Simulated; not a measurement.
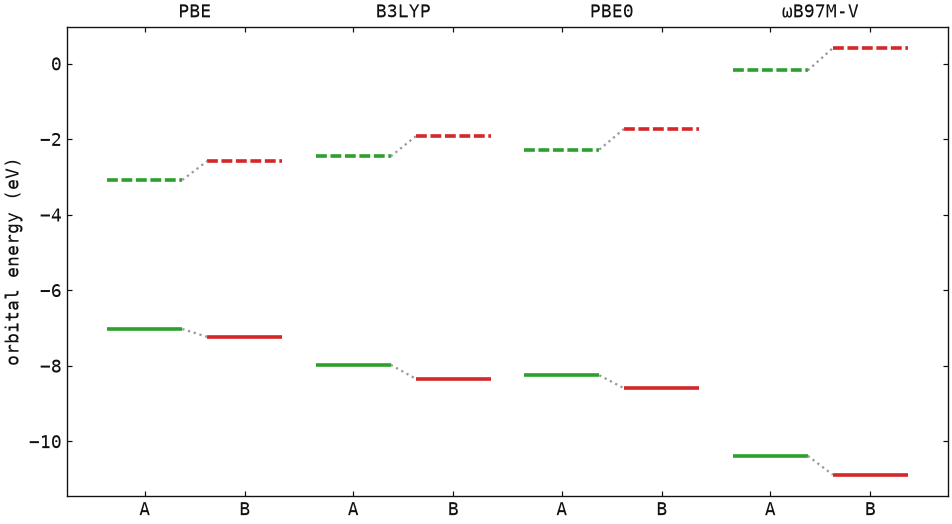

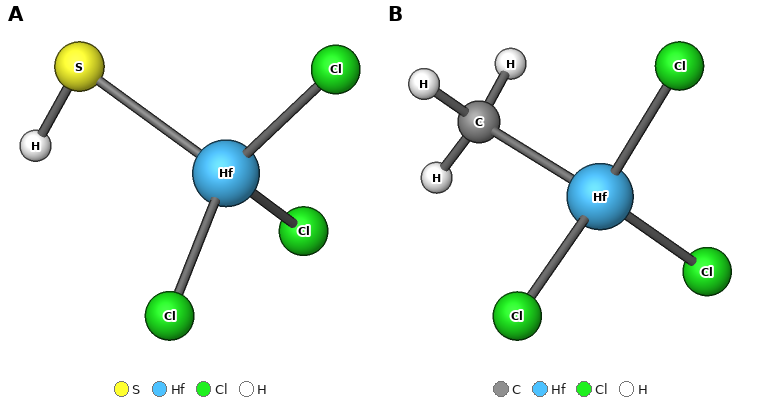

One change: A, HfHSCl₃ (SMILES [SH][Hf]([Cl])([Cl])[Cl]), becomes B, CH₃Cl₃Hf (SMILES [CH3][Hf]([Cl])([Cl])[Cl]). SH on Hf is replaced by CH₃. HOMO (solid) and LUMO (dashed) computed in def2-TZVPP at PBE0-D4/def2-TZVP geometries, both minima by their frequencies, gas phase. Empty levels above zero depend strongly on the basis.

Question: What does the change do to HOMO and LUMO?

Answer: PBE: the HOMO falls by 0.21 eV, the LUMO rises by 0.50 eV, and the separation goes from 3.94 to 4.66 eV. B3LYP: the HOMO falls by 0.37 eV, the LUMO rises by 0.53 eV, and the separation goes from 5.52 to 6.42 eV. PBE0: the HOMO falls by 0.35 eV, the LUMO rises by 0.56 eV, and the separation goes from 5.97 to 6.88 eV. ωB97M-V: the HOMO falls by 0.50 eV, the LUMO rises by 0.59 eV, and the separation goes from 10.20 to 11.30 eV.

Question: Do the functionals agree on the effect?

Answer: They agree on the direction for both levels; the HOMO shift lies between −0.50 and −0.21 eV and the LUMO shift between 0.50 and 0.59 eV, while the separations themselves differ by up to 6.6 eV between functionals.

Note: core potentials past krypton; spin-orbit coupling is left out, and with Hf it can shift these values.
